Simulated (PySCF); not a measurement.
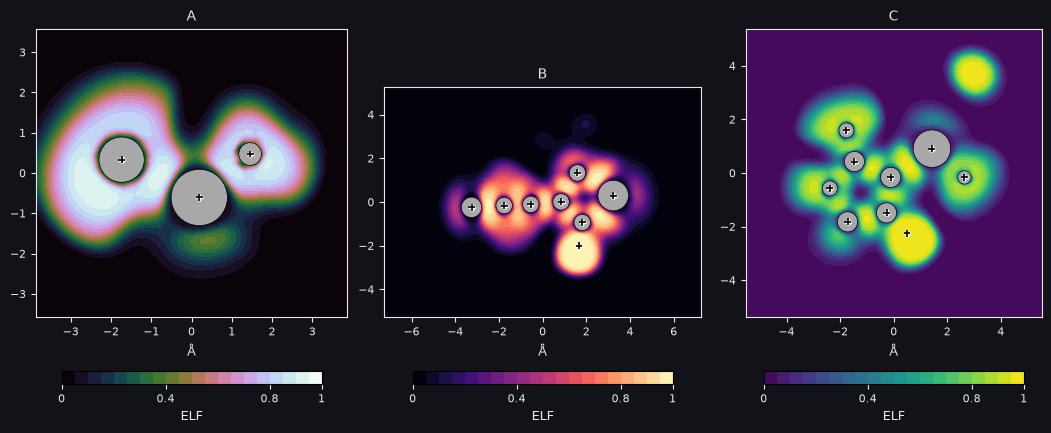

The electron localisation function of 3 systems, each on a plane through atoms (crosses mark nuclei in the plane; grey discs cover the cores).

These are results of PySCF, PBE0/pcSseg-1, SCF density, gas phase, non-relativistic, not measurements.

System 1: C6H9FO2Si, the plane of atoms C5, C9 and O10. Geometry: GFN2-xTB.

```xyz
19

C    -3.3138   -0.3038   -0.1298
C    -1.9051   -0.3416    0.4615
Si   -0.6112    0.5051   -0.6351
F    -0.5510   -0.2728   -2.0594
C     1.1109    0.2758    0.0684
C     2.1999   -0.3117   -0.4297
C     3.3142   -0.2259    0.5607
O     2.7653    0.4651    1.6623
C     1.4697    0.7756    1.4131
O     0.7715    1.3613    2.1933
H    -4.0151   -0.8273    0.5172
H    -3.6563    0.7212   -0.2452
H    -3.3302   -0.7784   -1.1079
H    -1.6211   -1.3848    0.6250
H    -1.9112    0.1324    1.4436
H    -0.8776    1.8895   -0.9958
H     2.3145   -0.7880   -1.3848
H     3.6598   -1.2133    0.8889
H     4.1770    0.3307    0.1768
```

System 2: C8H13BSi (SMILES CB(C)C#CC1=C[SiH2][C@H]1C), the plane of atoms C7, C6 and C9. Geometry: GFN2-xTB.

```json
{"atom": "C", "x (Å)": "2.4160", "y (Å)": "-1.7379", "z (Å)": "2.0156"}
{"atom": "B", "x (Å)": "2.1509", "y (Å)": "-1.4792", "z (Å)": "0.4787"}
{"atom": "C", "x (Å)": "3.2331", "y (Å)": "-1.8679", "z (Å)": "-0.6065"}
{"atom": "C", "x (Å)": "0.8600", "y (Å)": "-0.8577", "z (Å)": "0.0404"}
{"atom": "C", "x (Å)": "-0.1975", "y (Å)": "-0.3665", "z (Å)": "-0.3103"}
{"atom": "C", "x (Å)": "-1.3865", "y (Å)": "0.2440", "z (Å)": "-0.7031"}
{"atom": "C", "x (Å)": "-2.5544", "y (Å)": "-0.2834", "z (Å)": "-1.1296"}
{"atom": "Si", "x (Å)": "-3.3993", "y (Å)": "1.3789", "z (Å)": "-1.3592"}
{"atom": "C", "x (Å)": "-1.6075", "y (Å)": "1.7484", "z (Å)": "-0.7198"}
{"atom": "C", "x (Å)": "-1.4370", "y (Å)": "2.4015", "z (Å)": "0.6427"}
{"atom": "H", "x (Å)": "1.5099", "y (Å)": "-1.7875", "z (Å)": "2.6151"}
{"atom": "H", "x (Å)": "2.9933", "y (Å)": "-2.6435", "z (Å)": "2.1901"}
{"atom": "H", "x (Å)": "3.0111", "y (Å)": "-0.9129", "z (Å)": "2.4098"}
{"atom": "H", "x (Å)": "4.2347", "y (Å)": "-1.9712", "z (Å)": "-0.1957"}
{"atom": "H", "x (Å)": "3.2726", "y (Å)": "-1.1662", "z (Å)": "-1.4370"}
{"atom": "H", "x (Å)": "2.9646", "y (Å)": "-2.8334", "z (Å)": "-1.0366"}
{"atom": "H", "x (Å)": "-2.7748", "y (Å)": "-1.3316", "z (Å)": "-1.2557"}
{"atom": "H", "x (Å)": "-3.6977", "y (Å)": "1.8235", "z (Å)": "-2.7204"}
{"atom": "H", "x (Å)": "-4.4747", "y (Å)": "1.7368", "z (Å)": "-0.4350"}
{"atom": "H", "x (Å)": "-0.9362", "y (Å)": "2.2354", "z (Å)": "-1.4326"}
{"atom": "H", "x (Å)": "-2.0937", "y (Å)": "1.9346", "z (Å)": "1.3746"}
{"atom": "H", "x (Å)": "-1.6815", "y (Å)": "3.4609", "z (Å)": "0.5897"}
{"atom": "H", "x (Å)": "-0.4099", "y (Å)": "2.3017", "z (Å)": "0.9948"}
```

System 3: H4OSSi (SMILES O[SiH2]S), the plane of atoms O1, Si2 and S3. Geometry: PBE0-D3(BJ)/def2-SVP.

```xyz
7

O    -0.8554    1.2393    0.1755
Si   -0.4068   -0.3446   -0.0506
S     1.6930   -0.5966   -0.4058
H    -0.6086    1.8542   -0.5227
H    -1.0246   -0.9496   -1.2662
H    -0.8323   -1.0379    1.1913
H     2.0687   -0.1942    0.8285
```

**Which map belongs to which system?**

Panel A is system 3, H4OSSi: the plane holds O, Si and S. Si–O (1.66 Å): the ELF peaks at about 0.85 between the atoms (a shared but strongly polarised pair). Panel B is system 2, C8H13BSi: the plane holds B, C, Si and H. C–C (1.22 Å): the ELF peaks at about 0.85 between the atoms; a short, multiple covalent bond. Panel C is system 1, C6H9FO2Si: the plane holds Si, F, C, O and H. C–O (1.20 Å): the ELF peaks at about 0.85 between the atoms: a short, multiple covalent bond.

Time and hardware: 3 timed runs behind this (PBE0/pcSseg-1 NMR shielding; inputs of 7 to 23 atoms) took 11 s to 2.3 min of wall time each, on one thread of Arm Neoverse N1. The hosts were shared with other jobs, which can slow a run.
